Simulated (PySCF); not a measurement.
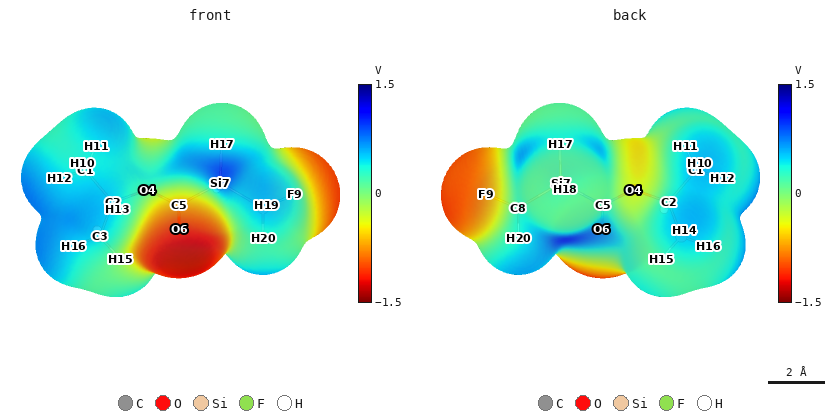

Figure. C$_{5}$H$_{11}$FO$_{2}$Si. The molecular electrostatic potential painted on the density surface at 0.001 e/bohr³, seen from the front and from behind; red is negative and blue positive.

Geometry: GFN2-xTB.

All numbers below come from PBE0/pcSseg-1, SCF density, gas phase, non-relativistic (PySCF).

```xyz
20

C    -2.8002    0.5678    0.6933
C    -1.7018   -0.3711    0.2189
C    -1.9806   -0.9358   -1.1691
O    -0.4737    0.3896    0.1937
C     0.6777   -0.2556    0.3434
O     0.7761   -1.4492    0.5035
Si    2.1262    1.0045    0.2720
C     3.7304   -0.0269    0.4521
F     4.8436    0.7913    0.4024
H    -2.9115    1.3911   -0.0074
H    -2.5544    0.9745    1.6707
H    -3.7409    0.0294    0.7620
H    -1.5610   -1.1957    0.9294
H    -2.0606   -0.1269   -1.8918
H    -1.1748   -1.6011   -1.4697
H    -2.9103   -1.4974   -1.1582
H     1.9897    1.9541    1.3772
H     2.0845    1.6861   -1.0223
H     3.7849   -0.5603    1.4056
H     3.8513   -0.7577   -0.3529
```

Where is the surface potential most negative and most positive?

The most negative region (about −1.3 V) lies over O6, the most positive (about +0.9 V) over Si7. O6 is a likely acceptor of a hydrogen bond.

What dipole moment does the calculation give?

Its dipole moment is 2.86 D.

Time and hardware: the PBE0/pcSseg-1 NMR shielding run behind this (20 atoms in its input) needed 90 s (wall time) on one thread of Arm Neoverse N1, with a peak memory of 0.96 GiB. The host was shared with other jobs.
